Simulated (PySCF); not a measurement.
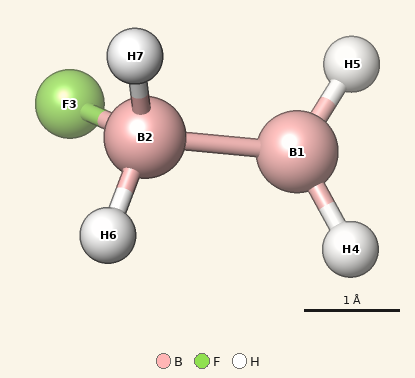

**Figure 1.** The input geometry (ball-and-stick view, seen at a tilt; atoms are numbered from 1 in the order of the input). Bond lengths as drawn: B–B 1.67 Å, B–F 1.45 Å and B–H 1.18 to 1.19 Å.

**Run report: B$_{2}$H$_{4}$F (charge −1), energy and gradient calculation**

System: B$_{2}$H$_{4}$F, charge −1, SMILES B[BH2-]F.
Method: PW6B95/6-31G**, RKS, dispersion D3(BJ) (PySCF 2.14.0).

The geometry comes from this level: embedded from SMILES, force field. Figures and captions count atoms from 1; the log counts them from 0 in places.

**The program's output**
```
B      0.961456     0.101181    -0.010312
B     -0.688770    -0.125174     0.038257
F     -1.348503     0.968129    -0.656829
H      1.655399    -0.707413    -0.520006
H      1.438560     1.070443     0.467131
H     -0.966061    -1.155950    -0.490498
H     -1.052082    -0.151215     1.172256
converged SCF energy = -152.12419993668
total energy: -152.12419994 hartree
--------------- RKS gradients ---------------
         x                y                z
0 B     0.0123217064     0.0017425104    -0.0037314604
1 B     0.0012928183    -0.0095252692     0.0156774145
2 F     0.0053920022    -0.0091669033     0.0024665058
3 H    -0.0190697225     0.0062224770     0.0015542915
4 H    -0.0144806271    -0.0115885920    -0.0006482462
5 H     0.0096139996     0.0183775467     0.0077480500
6 H     0.0049770938     0.0041386443    -0.0232312566
----------------------------------------------
```

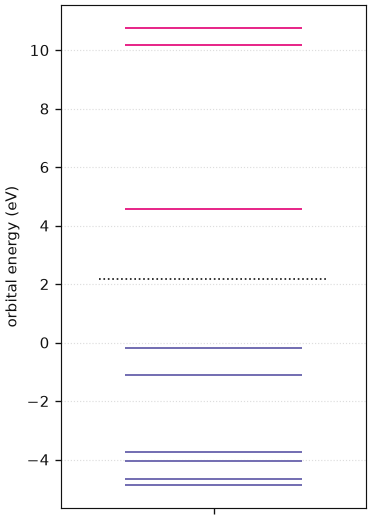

**Figure 2.** Orbital energies near the frontier; the dotted line parts filled from empty levels, and levels within 0.02 eV of each other stand side by side. Highest filled −0.20 eV, lowest empty 4.58 eV, 4.78 eV apart.

The run was set up as follows.

**Input file (calc.py)**
```python
import pyscf.grad
from pyscf import gto, dft
from rdkit import Chem
from rdkit.Chem import AllChem

rd = Chem.AddHs(Chem.MolFromSmiles('B[BH2-]F'))
AllChem.EmbedMolecule(rd, randomSeed=320)
if AllChem.MMFFOptimizeMolecule(rd) < 0:
    AllChem.UFFOptimizeMolecule(rd)
xyz = rd.GetConformer().GetPositions()
geom = [(a.GetSymbol(), tuple(x)) for a, x in zip(rd.GetAtoms(), xyz)]
for s, x in geom:
    print('%-2s %12.6f %12.6f %12.6f' % (s, *x))

system = gto.M(
    atom=geom,
    symmetry=True,
    charge=-1,
    verbose=3,
    basis='6-31g**',
    max_memory=1860,
)

mf = dft.RKS(system, xc='pw6b95')
mf.grids.level = 2
mf.disp = 'd3bj'
mf.kernel()

energy = mf.e_tot
print(f'total energy: {energy:.8f} hartree')
grad = mf.Gradients().kernel()
```

Run as:
```bash
OMP_NUM_THREADS=1 python calc.py
```

**Key numbers**

- outcome: converged
- total energy: −152.124200 hartree
- dispersion energy: −0.001317 hartree
- basis functions: 62
- largest force: 1.240 eV/Å
- HOMO: −0.20 eV
- LUMO: 4.58 eV
- hardware: 1 thread of Arm Neoverse V1, 24 GiB of memory available, shared host
- wall time: 7.5 s
- peak memory: 0.58 GiB

**Notes**

Settings noted for this run: tied set to false; grid set to 2. Also noted for this run: dipole of an ion depends on the origin.
